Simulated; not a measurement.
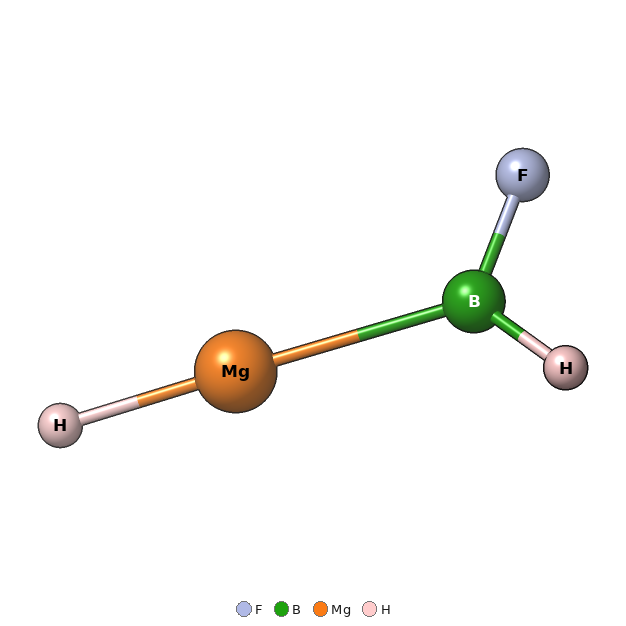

Ball-and-stick drawing of a structure.

The geometry was computed by an optimisation with PBE0-D4/def2-TZVP. No frequency run is at hand to confirm it as a minimum.

Count the atoms of each element.

Answer. BFH2Mg, 5 atoms: 1 boron, 1 fluorine, 2 hydrogen and 1 magnesium.

How many atoms are distinct by symmetry?

Answer. 5: 1 F, 1 B, 1 Mg, 1 H, 1 H.

What is its SMILES?

Answer. F[BH][MgH]

The parts below concern this one geometry. Atoms keep their numbers from picture to picture.

**Geometry**

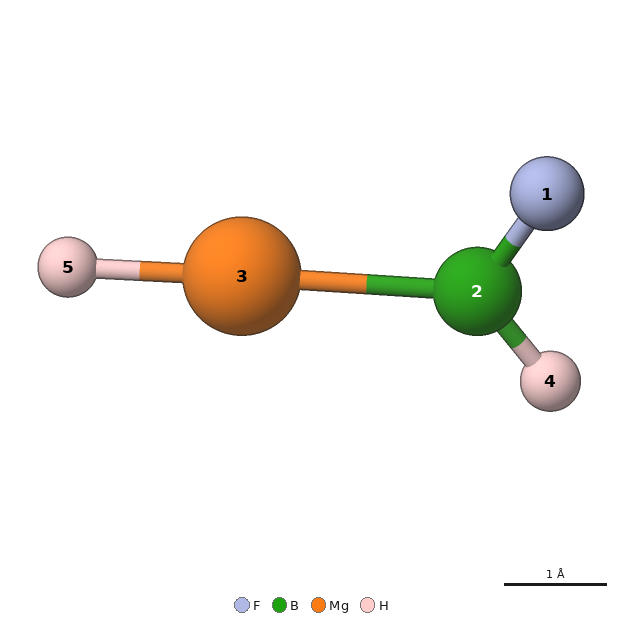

Atoms carry their numbers in the input. No frequency run is at hand to confirm it as a minimum.

Which atoms are bonded, and how long are the bonds?

```json
{"bond": "F1–B2", "length (Å)": "1.333"}
{"bond": "B2–Mg3", "length (Å)": "2.320"}
{"bond": "B2–H4", "length (Å)": "1.214"}
{"bond": "Mg3–H5", "length (Å)": "1.714"}
```

**Electronic properties**

No frequency run is at hand to confirm it as a minimum. Level of theory: RKS PBE0-D4/def2-TZVPP.

Computed properties:

- HOMO energy (Kohn–Sham orbital): −6.34 eV
- LUMO energy (Kohn–Sham orbital): −1.75 eV
- HOMO–LUMO gap: 4.59 eV

**Dipole moment**

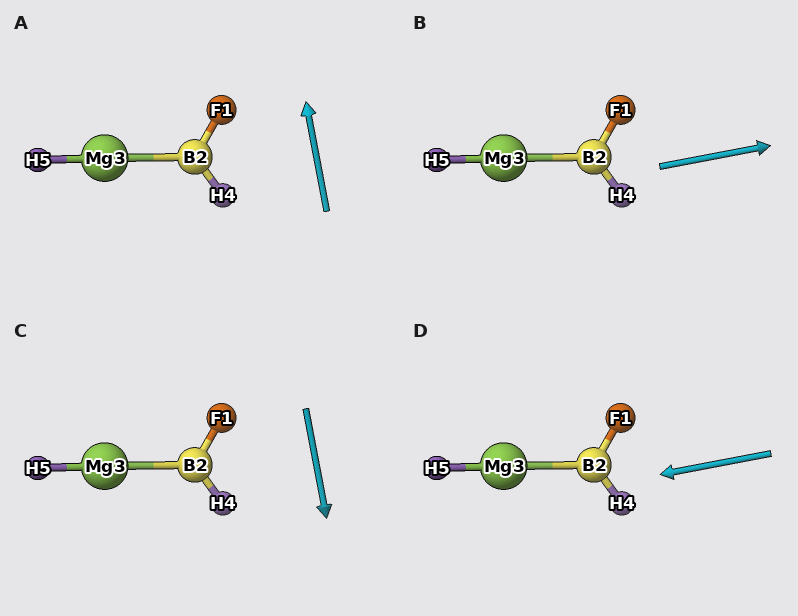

The same molecule four times, each with an arrow. No frequency run is at hand to confirm it as a minimum. Method: RKS PBE0-D4/def2-TZVP.

Which arrow points along the dipole moment, from the negative to the positive end?

Answer. C. The dipole moment is 0.54 D; it points from the side of F1 to the side of H4 (the outermost atoms at the two ends).

**Charges**

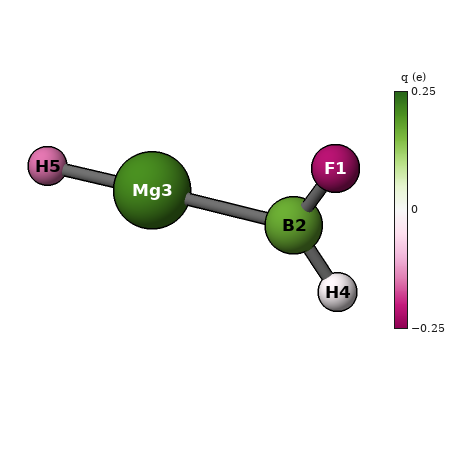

Atoms are coloured by their Mulliken charges. No frequency run is at hand to confirm it as a minimum. Method: RKS PBE0-D4/def2-TZVP.

Which atom carries the highest charge (most positive or least negative)?

Answer. Mg3 (0.21 e).

And the lowest?

Answer. F1 (−0.21 e).

Give the Mulliken charges atom by atom.

| atom | value (e) |
| --- | --- |
| F1 | −0.21 |
| B2 | 0.17 |
| Mg3 | 0.21 |
| H4 | −0.01 |
| H5 | −0.15 |

Mulliken values depend strongly on the basis set and can even reverse the polarity of a bond.

Wall time of the runs with 5 atoms in the input: PBE0-D4/def2-TZVPP, 1.2 s; PBE0-D4/def2-TZVP relaxation, 17 s. They ran on 2 threads of Arm Neoverse V1. Launch command: `dft run in.yaml --threads 2 --pin off --events-out ev --progress --plain --max-ram 4352MiB`. Each time covers all that its run computed. The hosts were shared, so the times are rough. The program was a development build.
